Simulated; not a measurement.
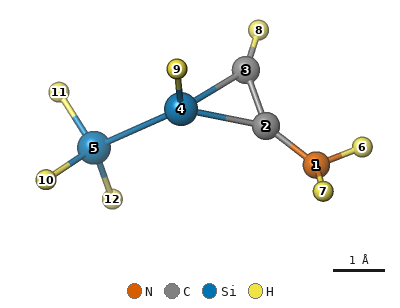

Starting structure of C2H7NSi2 (coarse preliminary run). Style: ball-and-stick. Shown at a tilt.

The start comes from a force field.

Theory: RKS PBE-D4/def2-SVP.

Input
```yaml
crystal:
  periodic: [false, false, false]
  atoms:
    - {symbol: N, position_ang: [-1.754800, 1.191700, 1.058500]}
    - {symbol: C, position_ang: [-0.974300, 0.242200, 0.734600]}
    - {symbol: C, position_ang: [-0.939700, -1.030400, 0.483800]}
    - {symbol: Si, position_ang: [0.767700, -0.227700, 0.467800]}
    - {symbol: Si, position_ang: [1.582900, -0.166900, -1.613700]}
    - {symbol: H, position_ang: [-2.714800, 0.933200, 1.367700]}
    - {symbol: H, position_ang: [-1.383000, 1.956800, 1.653500]}
    - {symbol: H, position_ang: [-1.473000, -1.890500, 0.421600]}
    - {symbol: H, position_ang: [1.508500, -0.644000, 1.688100]}
    - {symbol: H, position_ang: [2.910800, 0.516400, -1.551300]}
    - {symbol: H, position_ang: [1.794600, -1.525700, -2.124200]}
    - {symbol: H, position_ang: [0.752200, 0.589600, -2.552400]}
basis:
  gaussian: {orbitals: def2-SVP}
hamiltonian: {xc: pbe, dispersion: d4}
relax: {f_tol: 0.03, max_steps: 200}
```

Command:
```bash
dft run in.yaml --threads 4 --pin off --events-out ev --progress --plain --max-ram 10444MiB
```

Predict the outcome.

The energy falls by 19.7 kcal/mol in 12 geometry steps. The largest force component goes from 4.5 to 0.02 eV/Å. H11 moves most after the best rigid fit: 0.60 Å. Largest moves by element: H 0.60 Å, Si 0.38 Å, C 0.19 Å, N 0.13 Å. Near-neighbour distances that change, for instance: Si4–Si5 2.236 → 2.349 Å, C3–H8 1.014 → 1.099 Å, N1–C2 1.271 → 1.353 Å, C2–C3 1.298 → 1.358 Å. Bond angles that change, for instance: Si5–Si4–H9 126.1° → 113.2°, C3–Si4–H9 109.0° → 121.7°, C3–Si4–Si5 110.4° → 121.8°. The run took 17 s on 4 threads of Arm Neoverse V1, with other jobs on the host.

History of the run:

```csv
step,"E − E(0), kcal/mol","largest force component, eV/Å"
0,0.00,4.5327
1,-16.09,1.2786
2,-18.45,0.4609
3,-18.46,0.5977
4,-19.24,0.4567
5,-19.60,0.0799
6,-19.65,0.0511
7,-19.68,0.0727
8,-19.69,0.0599
9,-19.71,0.0424
10,-19.72,0.0479
11,-19.73,0.0316
12,-19.73,0.0197
```

Final geometry:

```xyz
12

N    -1.7303    1.2596    1.1688
C    -0.9651    0.1896    0.8515
C    -1.0802   -1.1332    0.5669
Si    0.6645   -0.5914    0.4459
Si    1.6829   -0.1496   -1.6239
H    -2.7155    1.1377    1.4117
H    -1.2897    2.1281    1.4642
H    -1.8686   -1.8951    0.4951
H     1.6580   -0.8593    1.5534
H     2.7198    0.9433   -1.5163
H     2.3752   -1.3719   -2.1773
H     0.6260    0.2869   -2.6060
```

After the run, drawn alike:

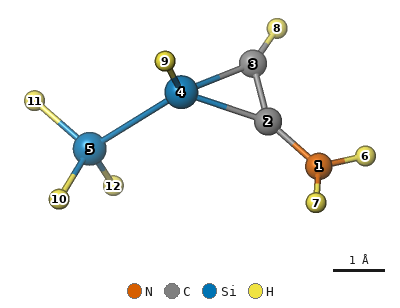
